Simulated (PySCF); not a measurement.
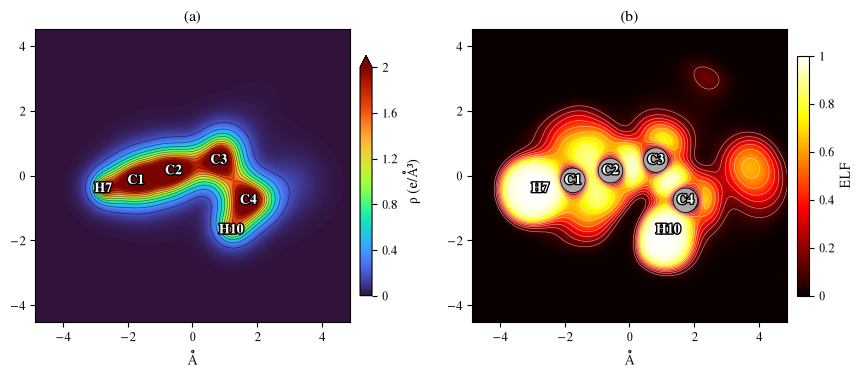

Figure. C4H6SSi (SMILES C#C[C@H]1CS[SiH2]1). (a) total electron density; (b) electron localisation function on the plane of atoms C2, C3 and C4. Grey discs cover the atomic cores in the ELF map.

Geometry: GFN2-xTB.

The calculation used PySCF 2.14.0, PBE0/pcSseg-1, SCF density, gas phase, non-relativistic.

```xyz
12

C     2.4941   -0.5312    0.2309
C     1.3988   -0.3004   -0.1955
C     0.0630   -0.0238   -0.6503
C    -0.9670   -1.0634   -0.1744
S    -2.3103   -0.0060    0.5098
Si   -0.8186    1.4956    0.1317
H     3.4616   -0.7370    0.5792
H     0.0698    0.0315   -1.7427
H    -1.3656   -1.6904   -0.9693
H    -0.5821   -1.6962    0.6233
H    -0.1946    2.0058    1.3432
H    -1.2479    2.5148   -0.8148
```

### Interpret the plot.

- Atoms in the plane: C and H.
- C–C (1.20 Å): the density is about 2.7 e/Å³ at the midpoint; the ELF peaks at about 0.85 between the atoms (a multiple bond).
- C–H (1.05 Å): ρ at the midpoint is about 2.1 e/Å³; the ELF climbs to about 1 towards the hydrogen, as it does in any bond to H: an ordinary covalent bond to hydrogen.

Timing: the PBE0/pcSseg-1 NMR shielding run behind this (12 atoms in its input) needed 37 s of wall time on one thread of Arm Neoverse N1, with a peak memory of 0.7 GiB. The host was shared with other jobs.
